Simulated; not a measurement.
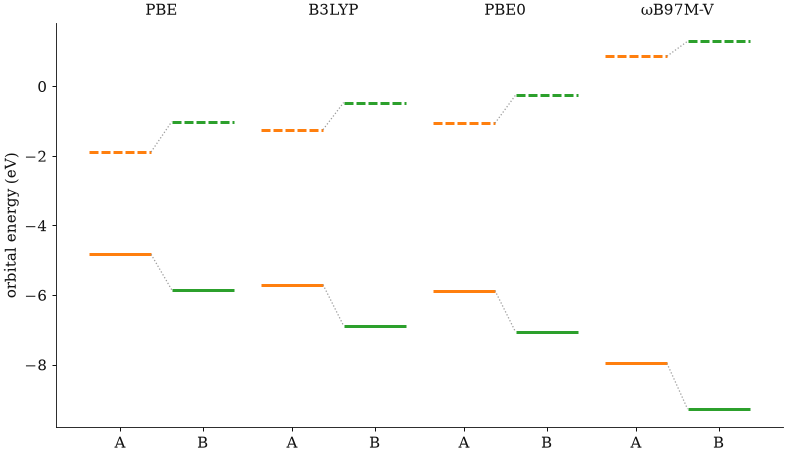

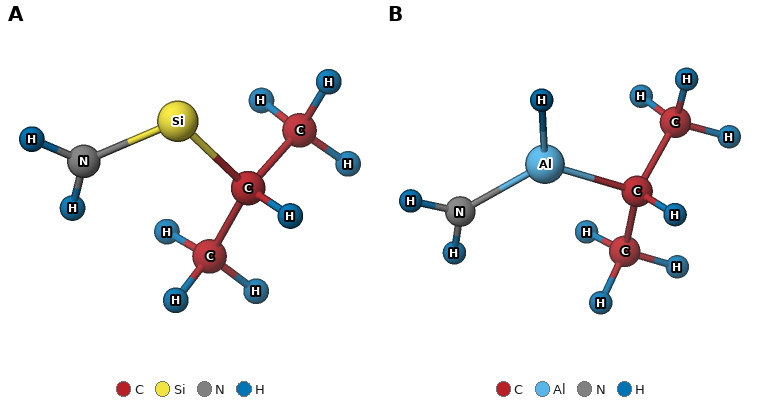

One change: A, C₃H₉NSi (SMILES CC(C)[Si]N), becomes B, C₃H₁₀AlN (SMILES C[CH](C)[AlH][NH2]). SiNH₂ (bound through Si) on C is replaced by AlNH₃ (bound through Al). HOMO (solid) and LUMO (dashed) computed in def2-TZVPP at PBE0-D4/def2-TZVP geometries, both minima by their frequencies, gas phase. Empty levels above zero depend strongly on the basis.

Q: What does the change do to HOMO and LUMO?

A: PBE: the HOMO falls by 1.02 eV, the LUMO rises by 0.87 eV, and the separation goes from 2.94 to 4.83 eV. B3LYP: the HOMO falls by 1.18 eV, the LUMO rises by 0.78 eV, and the separation goes from 4.46 to 6.42 eV. PBE0: the HOMO falls by 1.20 eV, the LUMO rises by 0.81 eV, and the separation goes from 4.81 to 6.82 eV. ωB97M-V: the HOMO falls by 1.32 eV, the LUMO rises by 0.43 eV, and the separation goes from 8.83 to 10.57 eV.

Q: Do the functionals agree on the effect?

A: They agree on the direction for both levels; the HOMO shift lies between −1.32 and −1.02 eV and the LUMO shift between 0.43 and 0.87 eV, while the separations themselves differ by up to 5.9 eV between functionals.

Caveats: one conformer of each flexible molecule.
